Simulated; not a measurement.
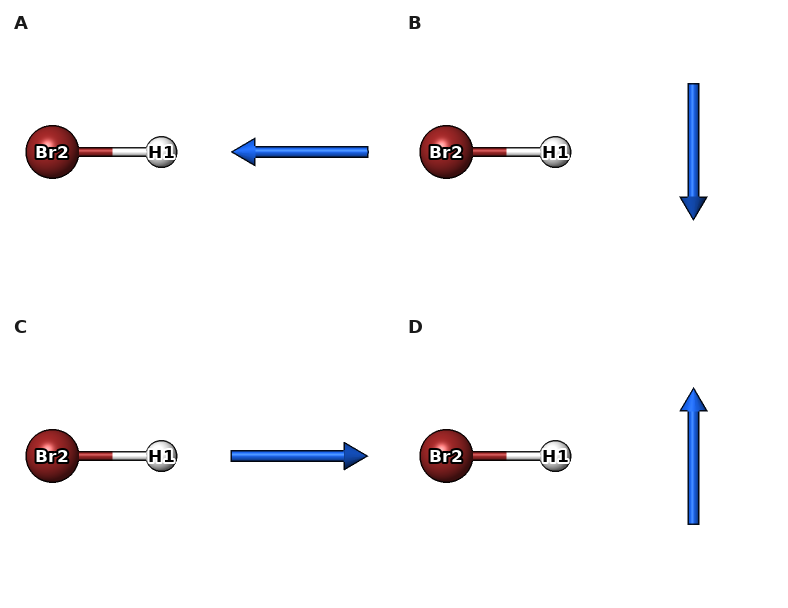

The same molecule four times, each with an arrow. The geometry was computed by an optimisation with PBE0-D4/def2-TZVP. Level of theory: RKS PBE0-D4/def2-TZVP.

### Which arrow points along the dipole moment, from the negative to the positive end?

C. The dipole moment is 0.95 D; it points from the side of Br2 to the side of H1 (the outermost atoms at the two ends).

Run time: a run of the PBE0-D4/def2-TZVP vibrational analysis behind this (2 atoms in its input) needed 2.3 s of wall time on 4 threads of Arm Neoverse V1. The host was shared, so the time is rough. The program was a development build.
